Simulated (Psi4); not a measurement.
**[O2]− (superoxide): UCCSD/6-311+G(d,p) (density fitting with cc-pvtz-jkfit, sweep point 4)**

Aim: the vertical doublet–quartet gap of [O2]− (superoxide) at UCCSD/6-311+G** (density fitting with cc-pvtz-jkfit, sweep point 4), from 2 runs. 

The results are computed with Psi4 1.11.

2 further runs of the same task are left out: 2 set aside as unsound or not needed.

### 1 Starting point

[O2]− has 2 atoms, charge -1, and is taken as a doublet. SMILES: `[O][O-]`. The coordinates come from a GFN2-xTB relaxation.

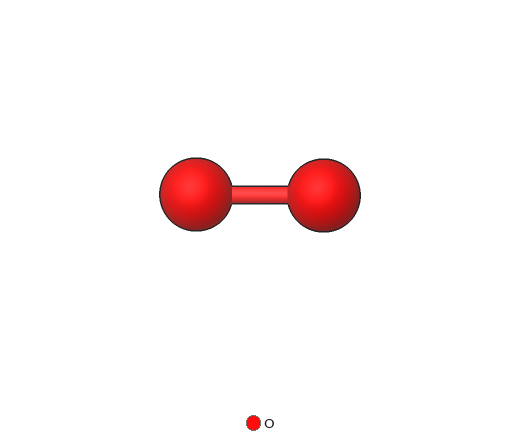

Viewed from a chosen angle; oxygen red.

### 2 The energy at UCCSD/6-311+G(d,p) (density fitting with cc-pvtz-jkfit, sweep point 4)

Input file calc.inp:

```
memory 1.6 GB

molecule geom {
  -1 2
  O      0.000000     0.000000     0.000000
  O      0.000000     0.000000     1.341480
  symmetry c1
}

set {
  basis           6-311+G**
  reference       uhf
  puream          true
  scf_type        df
  num_frozen_docc 2
  df_basis_scf    cc-pvtz-jkfit
  maxiter         150
}

e_tot = energy("ccsd")
print_variables()
```

Command:

```console
$ psi4 -i calc.inp -o calc.out -n 1
```

calc.out:

```text
[...]
  Running in c1 symmetry.
[...]
  Nuclear repulsion =   25.246251515400900
[...]
  Multiplicity = 2
[...]
  Nalpha       = 9
  Nbeta        = 8
[...]
    Number of basis functions: 44
[...]
   @DF-UHF iter   1:  -149.57759107619023   -1.03688e+00   7.39859e-03 DIIS/ADIIS
[...]
   @DF-UHF iter  11:  -149.63181302685427   -4.77485e-12   8.70142e-09 DIIS
[...]
   @S^2 Observed:                7.891203887E-01
[...]
    Orbital Energies [Eh]
    ---------------------
    Alpha Occupied:
       1A    -20.323666     2A    -20.323282     3A     -1.192459
       4A     -0.814155     5A     -0.395140     6A     -0.340629
       7A     -0.317053     8A     -0.184331     9A     -0.124198
    Alpha Virtual:
      10A      0.372990    11A      0.410100    12A      0.445500
      13A      0.454260    14A      0.492960    15A      0.500547
      16A      0.527856    17A      0.650328    18A      0.711598
      19A      1.478138    20A      1.504845    21A      1.511048
      22A      1.529165    23A      1.541762    24A      1.572084
      25A      1.837530    26A      2.076353    27A      3.049214
[...]
  @DF-UHF Final Energy:  -149.63181302685427
   => Energetics <=
    Nuclear Repulsion Energy =             25.2462515154008997
    One-Electron Energy =                -262.5047399495580294
    Two-Electron Energy =                  87.6266754073028409
    Total Energy =                       -149.6318130268542745
  UHF NO Occupations:
  HONO-2 :    7  A 1.9988177
  HONO-1 :    8  A 1.9831516
[...]
 Multipole Moments:
 ------------------------------------------------------------------------------------
     Multipole            Electronic (a.u.)      Nuclear  (a.u.)        Total (a.u.)
 ------------------------------------------------------------------------------------
 L = 1.  Multiply by 2.5417464519 to convert [e a0] to [Debye]
 Dipole X            :          0.0000000            0.0000000            0.0000000
 Dipole Y            :         -0.0000000            0.0000000           -0.0000000
 Dipole Z            :         -0.0000000            0.0000000           -0.0000000
 Magnitude           :                                                    0.0000000
[...]
      * MP2 total energy                      = -150.028181069552460
[...]
      * CCSD total energy                     = -150.031305420141052
[...]
```

Wall time 5.1 s (1 thread of Intel Xeon Gold 6455B (Sapphire Rapids), shared host); peak memory 0.21 GiB.

### 3 The quartet

Input file input.inp:

```
memory 1600 MB

molecule m {
  -1 4
  O      0.000000     0.000000     0.000000
  O      0.000000     0.000000     1.341480
  symmetry c1
}

set {
  reference uhf
  puream true
  scf_type df
  num_frozen_docc 2
  df_basis_scf cc-pvtz-jkfit
  maxiter 150
}

result = energy('ccsd/6-311+G**')
```

Command:

```console
$ psi4 input.inp input.out -n 1
```

input.out:

```text
[...]
  Running in c1 symmetry.
[...]
  Nuclear repulsion =   25.246251515400900
[...]
  Multiplicity = 4
[...]
  Nalpha       = 10
  Nbeta        = 7
[...]
    Number of basis functions: 44
[...]
   @DF-UHF iter   1:  -149.40454390259279   -8.63828e-01   6.87823e-03 ADIIS/DIIS
[...]
   @DF-UHF iter  14:  -149.47442965711323   -5.17275e-12   2.83501e-09 DIIS
[...]
   @S^2 Observed:                3.834300991E+00
[...]
    Orbital Energies [Eh]
    ---------------------
    Alpha Occupied:
       1A    -20.474343     2A    -20.474095     3A     -1.367672
       4A     -0.988467     5A     -0.527837     6A     -0.527837
       7A     -0.470666     8A     -0.326573     9A     -0.326573
      10A      0.122587
    Alpha Virtual:
      11A      0.348825    12A      0.401042    13A      0.401042
      14A      0.454333    15A      0.454333    16A      0.473843
      17A      0.478230    18A      0.617570    19A      1.385329
      20A      1.385329    21A      1.417589    22A      1.455987
      23A      1.458704    24A      1.458704    25A      1.724541
[...]
  @DF-UHF Final Energy:  -149.47442965711323
   => Energetics <=
    Nuclear Repulsion Energy =             25.2462515154008997
    One-Electron Energy =                -260.5429638482570454
    Two-Electron Energy =                  85.8222826757429260
    Total Energy =                       -149.4744296571132054
  UHF NO Occupations:
  HONO-2 :    8  A 1.0000000
  HONO-1 :    9  A 1.0000000
[...]
 Multipole Moments:
 ------------------------------------------------------------------------------------
     Multipole            Electronic (a.u.)      Nuclear  (a.u.)        Total (a.u.)
 ------------------------------------------------------------------------------------
 L = 1.  Multiply by 2.5417464519 to convert [e a0] to [Debye]
 Dipole X            :         -0.0000000            0.0000000           -0.0000000
 Dipole Y            :         -0.0000000            0.0000000           -0.0000000
 Dipole Z            :          0.0000000            0.0000000            0.0000000
 Magnitude           :                                                    0.0000000
[...]
      * MP2 total energy                      = -149.886207784007667
[...]
      * CCSD total energy                     = -149.881119964753225
[...]
```

It took 5.4 s on 1 thread of Intel Xeon Gold 6455B (Sapphire Rapids), shared host; peak memory 0.22 GiB.

### 4 What came out

Level: UCCSD/6-311+G** (density fitting with cc-pvtz-jkfit, sweep point 4), 2 core orbitals frozen.

| quantity | value |
| --- | --- |
| doublet: total energy | -150.03131 Eh |
| doublet: HOMO energy (Hartree–Fock orbitals) (highest over α and β) | -2.37 eV |
| doublet: LUMO energy (Hartree–Fock orbitals) (lowest over α and β) | 10.15 eV |
| doublet: correlation energy (2 core orbitals frozen) | -399.5 mEh |
| doublet: ⟨S²⟩ of the reference determinant | 0.789 |
| doublet: T1 diagnostic | 0.034 |
| quartet: total energy | -149.88112 Eh |
| quartet: HOMO energy (Hartree–Fock orbitals) (highest over α and β) | 3.34 eV |
| quartet: LUMO energy (Hartree–Fock orbitals) (lowest over α and β) | 8.59 eV |
| quartet: correlation energy (2 core orbitals frozen) | -406.9 mEh |
| quartet: ⟨S²⟩ of the reference determinant | 3.834 |
| quartet: T1 diagnostic | 0.040 |
| vertical energy of the quartet above the doublet | 4.087 eV |

**Reading.** At this shape the quartet lies 4.09 eV (94 kcal/mol) above the doublet. For an anion a state so high probably lies above electron detachment. The HOMO (quartet) lies at positive energy, 3.34 eV: the electron is unbound at this level or held by a compact basis; values depend on the basis.
